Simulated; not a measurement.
# Run report: GeSi$_{7}$, single-point calculation

- system: GeSi$_{7}$ (16 atoms in the cell)
- method: DFT PBEsol, scalar-relativistic, plane waves, PAW, no spin polarisation

The structure was built on a prototype by a generator; it need not be a known phase. Figures and captions count atoms from 1; the log counts them from 0 in places.

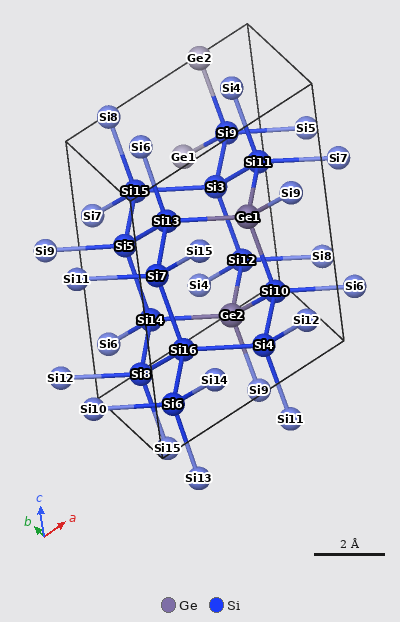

*The structure (ball-and-stick view of the reduced cell, seen slightly off an axis; neighbours outside the cell are drawn fainter; atoms are numbered from 1 in the order of the input).*

**Input file**
```yaml
crystal:
  lattice:
    - [0.0003995239, 5.4595811581, 5.4590348548]
    - [5.4595811581, 0.0003995239, 5.4590348548]
    - [5.459980682, 5.459980682, 0.0]
  atoms:
    - { symbol: Ge, position: [0.3750239949, 0.3750239949, 0.3749760051] }
    - { symbol: Ge, position: [0.3750239949, 0.3750239949, 0.8749760051] }
    - { symbol: Si, position: [0.3750313828, 0.8749340215, 0.3750172979] }
    - { symbol: Si, position: [0.3750313828, 0.8749340215, 0.8750172979] }
    - { symbol: Si, position: [0.8749340215, 0.3750313828, 0.3750172979] }
    - { symbol: Si, position: [0.8749340215, 0.3750313828, 0.8750172979] }
    - { symbol: Si, position: [0.8749835053, 0.8749835053, 0.3750164947] }
    - { symbol: Si, position: [0.8749835053, 0.8749835053, 0.8750164947] }
    - { symbol: Si, position: [0.2472919184, 0.2472919184, 0.2527080816] }
    - { symbol: Si, position: [0.2472919184, 0.2472919184, 0.7527080816] }
    - { symbol: Si, position: [0.2485260105, 0.7541065419, 0.2486837238] }
    - { symbol: Si, position: [0.2485260105, 0.7541065419, 0.7486837238] }
    - { symbol: Si, position: [0.7541065419, 0.2485260105, 0.2486837238] }
    - { symbol: Si, position: [0.7541065419, 0.2485260105, 0.7486837238] }
    - { symbol: Si, position: [0.7501026247, 0.7501026247, 0.2498973753] }
    - { symbol: Si, position: [0.7501026247, 0.7501026247, 0.7498973753] }
basis:
  ecutwfc: 420
kpoints:
  mp_grid: { grid: [6, 6, 6] }
  band_path: { path: [VBM, CBM], npoints: 2 }
hamiltonian:
  xc: pbesol
scf:
  occupations: { method: gaussian, width: 0.02 }
output:
  forces: true
  stress: true
  eigenvalues: true
```

Run on 4 threads of Arm Neoverse V2, 24 GiB of memory available, shared host.

Launched with:
```bash
dft run input.yaml --threads 4 --pin off --max-ram 10240MiB --backend cpu --events-out ev --progress --plain --runs-dir out
```

**The program's output**
```
Engine: dft, aarch64-unknown-linux-gnu
Pseudopotentials: kind: paw
Pseudopotential: Ge, paw, valence charge 14, recommended cutoff 420 eV (normal), Ge.paw
Pseudopotential: Si, paw, valence charge 4, recommended cutoff 420 eV (normal), Si.paw
Functional definition: PBEsol
  exchange = pbesol_x
  correlation = pbesol_c
Crystal: 16 atoms, lattice volume = 325.435 Å³
Basis set: ecut = 420 eV, 6375 PW (Γ), exchange–correlation on 108×108×108 points (8 copies of the dense FFT grid, shifted against one another)
Bands: 58, of which v1, the nominal top of the filled ones, is band 42 counted from 1 (41 counted from 0)
Symmetry: 8 space group operations
Space group: Amm2 (ITA 38), of the structure as read, at distance tolerance 6.9e-5 Å
k-points: 46 of 216 (time reversal used)
Non-local potential: Ge, projectors of the file, l = 0: 2, l = 1: 2, l = 2: 3, l = 3: 1
Non-local potential: Si, projectors of the file, l = 0: 2, l = 1: 2, l = 2: 2
PAW form: soft (Blöchl's): semilocal exchange-correlation on the pseudo side does not see the compensation charge
PAW frozen core: Ge, regenerated for the run's functional, and the local potential with it (the file was generated under x = pbe(κ = 0.804, μ = 0.2195149727645171), c = pbe(β = 0.06672455060314922))
PAW frozen core: Si, regenerated for the run's functional, and the local potential with it (the file was generated under x = pbe(κ = 0.804, μ = 0.2195149727645171), c = pbe(β = 0.06672455060314922))
PAW one-centre angular grid: Ge, 590 points (default); XC on 64 Gauss nodes
PAW one-centre angular grid: Si, 110 points (default); XC on 64 Gauss nodes
Initial density: superposition of atomic densities (neutral atoms: chi_scale 0, normalization atom), corrected by the library's trained network
Initial wavefunctions: pseudopotential atomic-orbital guess
Functional: x = pbesol(κ = 0.804, μ = 0.12345679012345678), c = pbesol(β = 0.046)
SCF iter   1: F=—  HF=-17207.812717 eV  |F-HF|=—  |Δ(HF+E_count)|=         —  Δρ=2.89e-3  dr2=3.41e-2  ethr=1.77e-3  ⟨swp⟩=7.6  Hψ=12813  notcnv=0  defer=64
preconditioner: auto → Resta (q_TF=auto, 2.177 Å⁻¹)  ε∞=5.4  [insulator: Δε(μ)=0.354 eV  Ē_g=7.890 eV  σ=0.020 eV  W_gap=1.00  n_scr=58 (ndim 8)  ℏωp=16.5 eV  f_vac=0.000  D(μ)=0.00/eV (n_scr^D=0)  ε∞_Penn≈5.4]
SCF iter   2: F=—  HF=-17207.806834 eV  |F-HF|=—  |Δ(HF+E_count)|=   5.88e-3  Δρ=1.65e-3  dr2=1.13e-2  ethr=4.06e-5  ⟨swp⟩=2.1  Hψ=3392  notcnv=0  defer=340
SCF iter   3: F=—  HF=-17207.805295 eV  |F-HF|=—  |Δ(HF+E_count)|=   1.54e-3  Δρ=4.46e-4  dr2=4.56e-4  ethr=1.34e-5  ⟨swp⟩=2.2  Hψ=4319  notcnv=0  defer=340
SCF iter   4: F=—  HF=-17207.804971 eV  |F-HF|=—  |Δ(HF+E_count)|=   3.24e-4  Δρ=1.78e-4  dr2=1.15e-4  ethr=5.42e-7  ⟨swp⟩=2.0  Hψ=4192  notcnv=0  defer=340
SCF iter   5: F=—  HF=-17207.805048 eV  |F-HF|=—  |Δ(HF+E_count)|=   7.71e-5  Δρ=6.34e-5  dr2=8.87e-6  ethr=1.37e-7  ⟨swp⟩=2.0  Hψ=4053  notcnv=0  defer=340
SCF iter   6: F=—  HF=-17207.804977 eV  |F-HF|=—  |Δ(HF+E_count)|=   7.13e-5  Δρ=1.43e-5  dr2=3.70e-7  ethr=1.06e-8  ⟨swp⟩=2.0  Hψ=4192  notcnv=0  defer=340
SCF iter   7: F=-17207.804977 eV  HF=-17207.804977 eV  |F-HF|=1.75e-8  |Δ(HF+E_count)|=   1.54e-7  Δρ=3.06e-6  dr2=1.73e-8  ethr=1.19e-10  ⟨swp⟩=12.0  Hψ=13956  notcnv=0
SCF 1 converged in 7 iterations: F = -17207.804977 eV  dr2 = 1.73e-8
  greatest PAW one-centre occupation: 0.998 electrons in one spin orbital (limit 2), on the Ge atom at site 1 (counted from 0), in its partial waves of l = 2
```

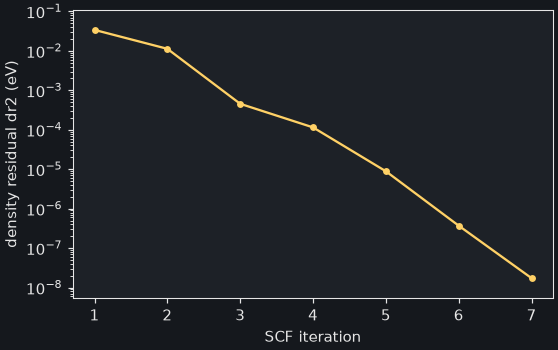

*Convergence of the self-consistent field: density residual dr2 against the SCF iteration.*

The residual falls at every step.

```
NSCF: frozen V_eff on 46 k-points
NSCF: frozen V_eff on 46 k-points
NSCF: frozen V_eff on 46 k-points
NSCF: frozen V_eff on 46 k-points
NSCF: frozen V_eff on 46 k-points
NSCF: frozen V_eff on 2 k-points
NSCF: frozen V_eff on 11 k-points
NSCF: frozen V_eff on 16 k-points
NSCF: frozen V_eff on 12 k-points
NSCF: frozen V_eff on 4 k-points
NSCF: frozen V_eff on 12 k-points
NSCF: frozen V_eff on 8 k-points
NSCF: frozen V_eff on 8 k-points
NSCF: frozen V_eff on 4 k-points
NSCF: frozen V_eff on 6 k-points
NSCF: frozen V_eff on 4 k-points
NSCF: frozen V_eff on 3 k-points
SCF converged after 7 iterations
Free energy (F): -17207.804977 eV
Harris-Foulkes:  -17207.804977 eV  (|F-HF|=1.75e-8)
Internal energy: -17207.804977 eV  (E = F + TS)
E sigma→0 (E₀):  -17207.804977 eV
Fermi energy:    6.700893 eV
--- Per-component energies (eV) ---
  E_band       = -267.067238
  E_kinetic    = 786.880720
  E_local      = -6571.893819  (includes V_loc(G=0)·N_el)
  E_nonlocal   = 1205.886700
  E_hartree    = 2880.190504
  E_xc         = -915.378051
  E_vxc        = -785.059962  (∫ρ·V_xc dr)
  E_paw        = -10944.401857  (= ΣΔE_a)
  E_vpaw       = -663.271221  (= ΣTr[D̂ρ^β])
  E_aug_tail   = 0.000565  (compensation charges beyond the density's cutoff)
  E_ewald      = -3651.367460
  E_core_change = 2.277722  (= ΣΔE_core)
  E_smearing   = -0.000000  (= −TS)
  E_closure    = -0.000000  (closes the sum)
  Σ components = -17207.804977   (vs F -17207.804977, Δ=0.00e0)
--- Forces (eV/Å), atoms counted from 1 ---
  atom   1  Ge     0.00000000    -0.00000000    -0.00320048
  atom   2  Ge     0.00000000    -0.00000000    -0.00320048
  atom   3  Si     0.00260216    -0.00260216     0.00023606
  atom   4  Si     0.00260216    -0.00260216     0.00023606
  atom   5  Si    -0.00260216     0.00260216     0.00023606
  atom   6  Si    -0.00260216     0.00260216     0.00023606
  atom   7  Si     0.00000000    -0.00000000     0.00251043
  atom   8  Si     0.00000000    -0.00000000     0.00251043
  atom   9  Si     0.00000000     0.00000000     0.00121866
  atom  10  Si     0.00000000     0.00000000     0.00121866
  atom  11  Si     0.00194740    -0.00194740    -0.00266115
  atom  12  Si     0.00194740    -0.00194740    -0.00266115
  atom  13  Si    -0.00194740     0.00194740    -0.00266115
  atom  14  Si    -0.00194740     0.00194740    -0.00266115
  atom  15  Si    -0.00000000     0.00000000     0.00432534
  atom  16  Si    -0.00000000     0.00000000     0.00432534
  max |Σ_I F_I| component: 7.57e-6 eV/Å
--- Stress (GPa, compression-positive) ---
       -0.005613      -0.002508      -0.000000
       -0.002508      -0.005613      -0.000000
       -0.000000      -0.000000      -0.005297
  P = ⅓ Tr σ = -0.0055 GPa (-0.055 kbar)
--- Band table (eV; the first three rows and the last of 46) ---
  k-point 0: bands = ["-17.6521", "-17.6497", "-17.6480", "-17.6476", "-17.6452", "-17.6435", "-17.6231", "-17.6225", "-17.6203", "-17.6192", "-5.6146", "-3.4442", "-3.4080", "-3.1751", "-3.1746", "-1.7564", "-1.5758", "-1.3852", "-1.3630", "-1.3613", "-1.3613", "-0.6315", "-0.6185", "-0.5073", "-0.5053", "3.5700", "3.5878", "3.5923", "3.5924", "3.5951", "3.6156", "5.1844", "5.1847", "5.2537", "5.2586", "5.2653", "5.2800", "5.3340", "5.3486", "6.4907", "6.5009", "6.5147", "6.8871", "7.0371", "7.1240", "7.1394", "7.1464", "7.2124", "7.7070", "7.7128", "7.9082", "7.9414", "8.9919", "9.0167", "9.0174", "9.3854", "9.7165", "9.7223"]
  k-point 1: bands = ["-17.6516", "-17.6495", "-17.6479", "-17.6476", "-17.6454", "-17.6440", "-17.6229", "-17.6223", "-17.6205", "-17.6195", "-5.5245", "-3.6766", "-3.3718", "-3.2344", "-3.1377", "-2.1725", "-2.0638", "-1.9680", "-0.8854", "-0.8194", "-0.7076", "-0.5150", "-0.4585", "-0.4043", "-0.0567", "3.2628", "3.2630", "3.2720", "3.6572", "3.6691", "3.6830", "4.6198", "4.6579", "4.6762", "5.0618", "5.0640", "5.1073", "5.3204", "5.3417", "5.5883", "6.3539", "6.3542", "7.0616", "7.1521", "7.2369", "7.6237", "7.7340", "7.8081", "7.9204", "8.2546", "8.3761", "8.4370", "8.9611", "9.2290", "9.2413", "9.6927", "9.6952", "9.7494"]
  k-point 2: bands = ["-17.6502", "-17.6490", "-17.6479", "-17.6477", "-17.6460", "-17.6451", "-17.6224", "-17.6218", "-17.6210", "-17.6202", "-5.2574", "-4.2598", "-3.2585", "-3.1575", "-3.0174", "-2.6170", "-2.5240", "-2.4447", "-0.3653", "-0.3642", "-0.1555", "-0.1460", "-0.1450", "-0.1200", "1.0604", "2.8019", "2.8047", "2.8073", "3.6343", "3.6498", "3.6508", "3.8791", "3.8937", "3.9103", "4.0323", "4.6605", "4.6782", "4.7014", "5.4730", "5.4761", "6.0379", "6.0393", "7.3698", "7.4455", "7.5274", "8.0109", "8.3443", "8.4263", "8.4990", "8.6285", "9.1031", "9.1213", "9.1667", "9.6770", "9.6777", "9.9932", "9.9958", "10.4579"]
  k-point 45: bands = ["-17.6521", "-17.6497", "-17.6479", "-17.6476", "-17.6452", "-17.6435", "-17.6231", "-17.6225", "-17.6203", "-17.6192", "-4.6570", "-4.4339", "-3.7076", "-3.6348", "-3.4634", "-3.4628", "-1.6110", "-1.2334", "-1.1918", "-1.1911", "0.7706", "0.8047", "0.9837", "0.9869", "2.5626", "2.5661", "2.5784", "2.6232", "2.6381", "2.6731", "2.7009", "2.7143", "2.7444", "2.9743", "4.5076", "4.5113", "4.6059", "4.6339", "5.0703", "5.0725", "5.2023", "5.2254", "7.4326", "7.5879", "8.7374", "8.7393", "8.9028", "8.9064", "9.5217", "9.5798", "10.6217", "10.7069", "10.7136", "10.7408", "11.1742", "11.1773", "11.2076", "11.2370"]
```

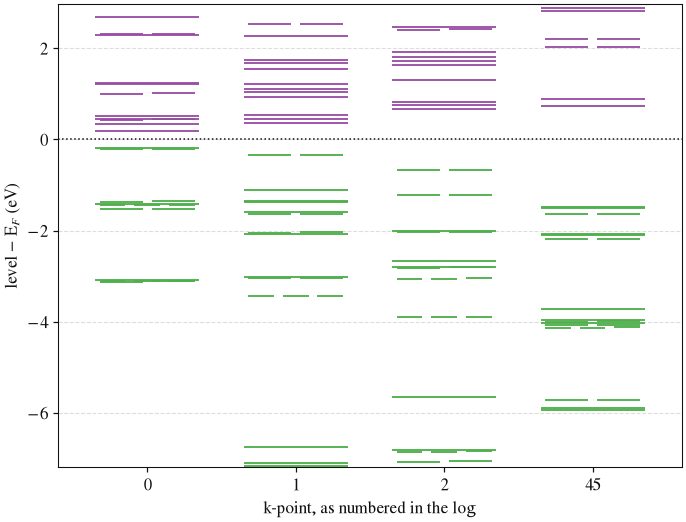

*Kohn–Sham levels near the Fermi level (dotted) at the few k-points that the log prints; levels within 0.02 eV of each other stand side by side.*

Among these points the highest filled and lowest empty levels are 0.37 eV apart, which is the gap on the mesh.

**Results in brief**

- outcome: converged
- space group (tolerance 0.01 Å): Amm2 (38)
- electrons treated: 84
- free energy: −17207.8050 eV
- Fermi energy: 6.701 eV
- gap on the k-point mesh: 0.37 eV
- gap on the band path: 0.37 eV
- pressure: −0.01 GPa
- largest force (length of the vector): 0.004 eV/Å
- wall time: 1.8 min (CPU time 7.2 min)
- peak memory: 1.1 GiB
